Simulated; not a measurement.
A series of calculations on Pd16Cl

## 1. Relaxation

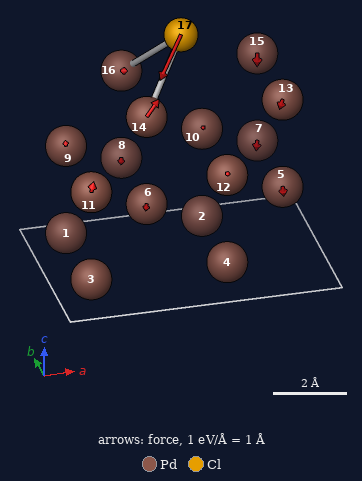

Starting geometry of a slab of composition Pd$_{16}$Cl with the computed forces as red arrows. Style: ball-and-stick. Shown: the cell of the calculation, outlined in the plane, without the vacuum (origin shifted), from a free direction.

It is Cl on Pd(110), set down by a guess. The run prepares the start of a later molecular dynamics calculation, from a guessed geometry. 4 atoms are held fixed.

Level of theory: DFT PBEsol, scalar-relativistic, plane waves, PAW. Settings: plane-wave cutoff 420 eV; k-point mesh 2 × 3 × 1; occupations fermi dirac; smearing width 0.05 eV; no spin polarisation; atoms relaxed in a fixed cell; force threshold 0.08 eV/Å; at most 25 steps.

Q: Is this structure relaxed? If not, where do the atoms go?

A: It isn't relaxed: the largest force vector, on Cl17, is 1.48 eV/Å. The final displacements follow the starting forces only in part (cosine between the two patterns 0.47). The energy falls by 0.701 eV per cell of the calculation in 9 geometry steps. The largest force component left free by the constraints goes from 1.3 to 0.033 eV/Å. The atom that moves furthest is Cl17 (1.31 Å at 81° to the normal (−c side)). By element the largest moves are Cl 1.31 Å, Pd 0.21 Å. The lattice vectors keep their values. Among the contacts that change: Pd16–Cl17 2.941 → 2.307 Å, Pd14–Cl17 2.466 → 2.309 Å, Pd1–Pd5 2.751 → 2.670 Å, Pd11–Pd13 2.751 → 2.683 Å. Bond angles that change, for instance: Pd14–Cl17–Pd16 60.4° → 73.5°. Cost: 34 s on 4 threads of AMD EPYC 9R45 96-Core Processor (Zen 5) (shared host), peak memory 1.9 GiB.

Limits of the set-up: the cell has an odd number of electrons but was run without spin polarisation; the k-point mesh may be coarse for a cell with partly filled bands; the program's low-accuracy preset was used; the periodic images lie only 5.5 Å apart, so the values are limited by the cell's size.

## 2. Dynamics

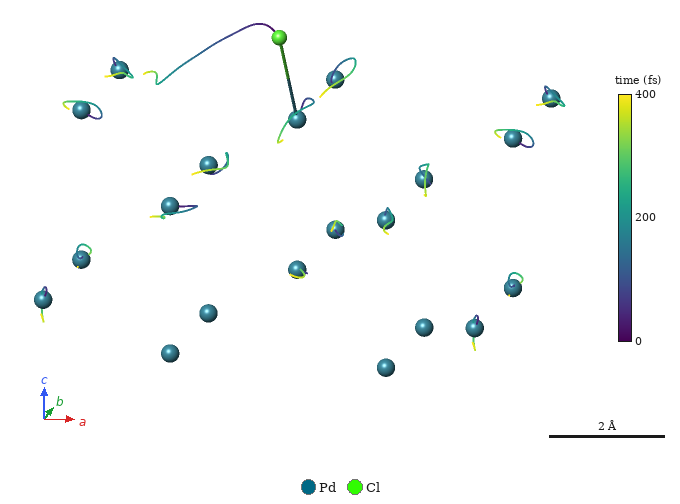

Molecular dynamics of Cl on Pd(110) (17 atoms in the cell), 400 fs long. Lines trace each atom's path, coloured by time; spheres stand at the starting positions. Fixed atoms have no trace. Seen slightly off an axis in the simulation cell, with the vacuum cut short.

The calculation used DFT PBEsol, scalar-relativistic, plane waves, PAW. Run with plane-wave cutoff 420 eV; k-point mesh 2 × 3 × 1; Fermi-Dirac smearing 0.05 eV; low-accuracy preset; 4 atoms held fixed; Nosé-Hoover thermostat (NVT); set temperature 900 K; time step 2 fs; thermostat time 10.0 fs.

What do the traces tell about the motion?

Answer. In the second half of the run the atoms are, in the root-mean-square, this far from where they began (common drift taken out): Cl 2.30 Å, Pd 0.53 Å. Against the typical shortest distance between atoms in the first frame, about 2.7 Å these are large excursions, but over 400 fs one can't yet tell strong vibration from the start of diffusion. 1 of the 13 free atoms end more than three quarters of that spacing from the start. The conserved quantity stays between 0 and 0.096 meV per atom of its start. A straight-line fit has a slope that amounts to +0.01 meV per atom over 400 fs (under 0.1 % of the mean kinetic energy), its mean offset in the second half is under 0.1 %, and the ripple about the line is 0.2 % of the kinetic energy's fluctuation. With a drift under 2 % and a ripple under 7 %, the integration is accurate. The thermostat's time constant is so short that it disturbs the motion.

Limits of the set-up: the cell has an odd number of electrons but was run without spin polarisation; the k-point mesh may be coarse for a cell with partly filled bands; the program's low-accuracy preset was used; the periodic images lie only 5.5 Å apart, so the values are limited by the cell's size.

Cost: 8.9 min on 4 threads of AMD EPYC 9R45 96-Core Processor (Zen 5), on a shared host, peak memory 2.2 GiB.

## 3. Dynamics

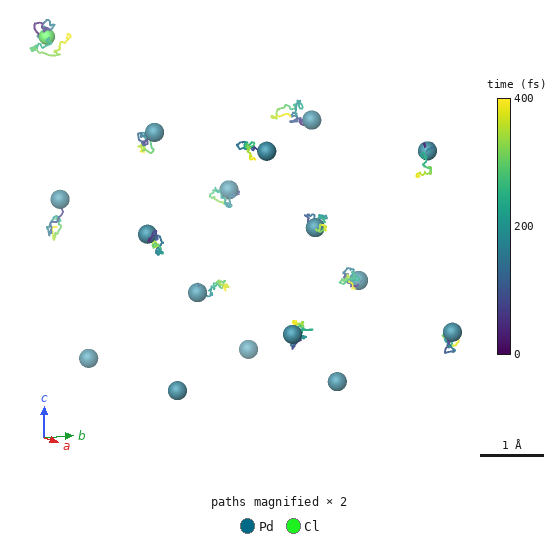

First-principles dynamics of Cl on Pd(110) (17 atoms in the cell), 400 fs long. It starts from the last geometry of an earlier run, with fresh velocities. Lines trace each atom's path, coloured by time; spheres stand at the starting positions. The excursions are magnified 2 times. Fixed atoms have no trace. Seen slightly off an axis in the simulation cell, with the vacuum cut short.

Method: DFT PBEsol, scalar-relativistic, plane waves, PAW. Settings: plane-wave cutoff 420 eV; k-point mesh 2 × 3 × 1; Fermi-Dirac smearing 0.05 eV; low-accuracy preset; 4 atoms held fixed; Langevin thermostat (NVT); set temperature 1800 K; time step 2 fs; friction 0.5 per fs.

How do the atoms move?

Root-mean-square distances from the starting positions over the second half, with the common drift of all atoms taken out: Cl 0.25 Å, Pd 0.19 Å. That is small against the typical shortest distance between atoms in the first frame, about 2.5 Å: the atoms vibrate about their sites and the arrangement holds. The mean temperature in the second half is 1827 K (standard deviation 408 K). The potential energy still changes at the end, so equilibrium isn't shown. The potential energy in the second half lies on average 104 meV per atom above the first frame. The friction is so strong that the slow modes are overdamped, and the motion no longer resembles free dynamics.

Limits of the set-up: the cell has an odd number of electrons but was run without spin polarisation; the k-point mesh may be coarse for a cell with partly filled bands; the program's low-accuracy preset was used; the periodic images lie only 5.5 Å apart, so the values are limited by the cell's size.
